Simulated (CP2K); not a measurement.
# C2H2BFO (SMILES FB1C=CO1): MNDO

What is the vertical singlet–triplet gap of C2H2BFO at MNDO? 

Program for the calculation: CP2K 2026.2.

1 further run of the same task is left out (set aside as unsound or not needed).

## (1) The molecule

C2H2BFO: 7 atoms, total charge 0, spin state singlet. SMILES: `FB1C=CO1`. The shape is that of a GFN2-xTB optimisation.

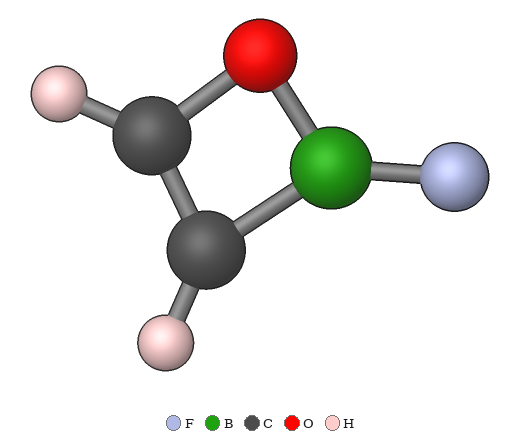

The structure, seen from a chosen angle (fluorine light blue, boron green, carbon dark grey, oxygen red, hydrogen pink).

## (2) A single-point energy at MNDO

Input file molecule.inp:

```
&global
   project_name molecule
   run_type ENERGY
   print_level MEDIUM
&end global

&force_eval
   method QUICKSTEP
   &dft
      &qs
         method MNDO
         eps_default 1.0E-10
         &se
            &coulomb
               cutoff [angstrom] 50
               rc_range [angstrom] 0
            &end coulomb
            &exchange
               cutoff [angstrom] 50
               rc_range [angstrom] 0
            &end exchange
         &end se
      &end qs
      &poisson
         periodic NONE
         poisson_solver ANALYTIC
      &end poisson
      &scf
         scf_guess ATOMIC
         eps_scf 1.0E-06
         max_scf 100
         &diagonalization
            algorithm STANDARD
         &end diagonalization
         &mixing
            method DIRECT_P_MIXING
            alpha 0.4
         &end mixing
      &end scf
      &print
         &moments
            periodic F
            reference COM
            max_moment 1
         &end moments
         &mo ON
            energies T
            occupation_numbers T
            ndigits 6
            &each
               qs_scf 0
            &end each
            add_last NUMERIC
         &end mo
         &hirshfeld OFF
         &end hirshfeld
      &end print
   &end dft
   &subsys
      &cell
         abc 17.5 19.5 18.7
         periodic NONE
      &end cell
      &coord
         F     -0.767020    -2.106130     0.683910
         B     -0.329020    -0.965600     0.228170
         C     -0.024150     0.528570     0.656280
         C      0.337900     0.627480    -0.621860
         O      0.087840    -0.698860    -1.080120
         H     -0.026870     1.255060     1.441530
         H      0.721310     1.359480    -1.307910
      &end coord
      &topology
         &center_coordinates
         &end center_coordinates
      &end topology
   &end subsys
&end force_eval
```

Run with:

```console
$ OMP_NUM_THREADS=1 cp2k.psmp molecule.inp > molecule.out
```

Log:

```text
CP2K| version string:                                       CP2K version 2026.2
[...]
 GLOBAL| Method name                                                        CP2K
[...]
 GLOBAL| Run type                                                         ENERGY
[...]
                             - Atoms:                                          7
[...]
                             - Spherical basis functions:                     22
[...]
 Number of electrons:                                                         26
[...]
     1 P_Mix/Diag. 0.40E+00    0.0     0.76478929       -35.6154446542 -3.56E+01
[...]
    17 DIIS/Diag.  0.19E-06    0.0     0.00000043       -42.4962096850 -8.97E-12
  *** SCF run converged in    17 steps ***
  Core-core repulsion energy [eV]:                           1763.24652025153887
  Core Hamiltonian energy [eV]:                             -1895.30584400438693
  Two-electron integral energy [eV]:                        -2048.64270086901615
  Electronic energy [eV]:                                   -2919.62719443889500
  Total energy [eV]:                                        -1156.38067418735614
  Atomic reference energy [eV]:                              1152.30807495582553
  Heat of formation [kcal/mol]:                               -93.91637681984572
[...]
 SE_DIPOLE| Moment [Debye]         -0.61284561      -2.45181231      -0.27284859
 SE_DIPOLE| Derivative [a.u.]       0.00000000       0.00000000       0.00000000
 ENERGY| Total FORCE_EVAL ( QS ) energy [hartree]            -42.496209685004260
[...]
```

Wall time 0.26 s (1 thread of Arm Neoverse V1, shared host).

## (3) The triplet, same level

Input file run.inp:

```
&FORCE_EVAL
  METHOD QS
  &DFT
    MULTIPLICITY 3
    SPIN_POLARIZED T
    &QS
      METHOD MNDO
      EPS_DEFAULT 1.0E-10
      &SE
        &COULOMB
          CUTOFF [angstrom] 50
          RC_RANGE [angstrom] 0
        &END COULOMB
        &EXCHANGE
          CUTOFF [angstrom] 50
          RC_RANGE [angstrom] 0
        &END EXCHANGE
      &END SE
    &END QS
    &POISSON
      PERIODIC NONE
      POISSON_SOLVER ANALYTIC
    &END POISSON
    &SCF
      SCF_GUESS ATOMIC
      EPS_SCF 1.0E-06
      MAX_SCF 50
      &OT
        MINIMIZER DIIS
        PRECONDITIONER FULL_ALL
      &END OT
      &OUTER_SCF
        EPS_SCF 1.0E-06
        MAX_SCF 8
      &END OUTER_SCF
    &END SCF
    &PRINT
      &MOMENTS
        PERIODIC F
        REFERENCE COM
        MAX_MOMENT 1
      &END MOMENTS
      &MO_CUBES
        NLUMO 1
        NHOMO -1
        WRITE_CUBE F
      &END MO_CUBES
      &HIRSHFELD OFF
      &END HIRSHFELD
    &END PRINT
  &END DFT
  &SUBSYS
    &CELL
      ABC 17.5 19.5 18.7
      PERIODIC NONE
    &END CELL
    &COORD
      F     -0.767020    -2.106130     0.683910
      B     -0.329020    -0.965600     0.228170
      C     -0.024150     0.528570     0.656280
      C      0.337900     0.627480    -0.621860
      O      0.087840    -0.698860    -1.080120
      H     -0.026870     1.255060     1.441530
      H      0.721310     1.359480    -1.307910
    &END COORD
    &TOPOLOGY
      &CENTER_COORDINATES
      &END CENTER_COORDINATES
    &END TOPOLOGY
  &END SUBSYS
&END FORCE_EVAL

&GLOBAL
  PROJECT run
  RUN_TYPE ENERGY
  PRINT_LEVEL MEDIUM
&END GLOBAL
```

Run with:

```console
$ OMP_NUM_THREADS=1 cp2k.psmp -i run.inp > run.out 2>&1
```

Log:

```text
CP2K| version string:                                       CP2K version 2026.2
[...]
 GLOBAL| Method name                                                        CP2K
[...]
 GLOBAL| Run type                                                         ENERGY
[...]
                             - Atoms:                                          7
[...]
                             - Spherical basis functions:                     22
[...]
 Number of electrons:                                                         14
[...]
     1 OT DIIS     0.15E+00    0.0     0.23274986       -35.7809007687 -3.58E+01
[...]
    10 OT DIIS     0.15E+00    0.0     0.00000053       -42.4393386060 -1.02E-09
  *** SCF run converged in    10 steps ***
  Core-core repulsion energy [eV]:                           1763.24652025153887
  Core Hamiltonian energy [eV]:                             -1888.17747415389908
  Two-electron integral energy [eV]:                        -2059.80435904577325
  Electronic energy [eV]:                                   -2918.07965367678571
  Total energy [eV]:                                        -1154.83313342524684
  Atomic reference energy [eV]:                              1152.30807495582553
  Heat of formation [kcal/mol]:                               -58.22923622592575
[...]
 SE_DIPOLE| Moment [Debye]         -0.48613562      -2.12856779      -0.41237766
 SE_DIPOLE| Derivative [a.u.]       0.00000000       0.00000000       0.00000000
 *** WARNING in qs_scf_post_se.F:140 :: Printing of MO cube files not ***
 *** implemented for Semi-Empirical method.                           ***
 ENERGY| Total FORCE_EVAL ( QS ) energy [hartree]            -42.439338605963698
[...]
```

It took 1.1 s on 1 thread of Arm Neoverse V1, shared host.

## (4) Results

Level: MNDO.

| quantity | value |
| --- | --- |
| singlet: total energy | -42.49621 Eh |
| singlet: dipole moment | 2.54 D |
| singlet: HOMO energy | -10.14 eV |
| singlet: heat of formation | -93.9 kcal/mol |
| triplet: total energy | -42.43934 Eh |
| triplet: dipole moment | 2.22 D |
| triplet: heat of formation | -58.2 kcal/mol |
| vertical energy of the triplet above the singlet | 1.548 eV |

In words: At this shape the triplet lies 1.55 eV (149 kJ/mol) above the singlet.
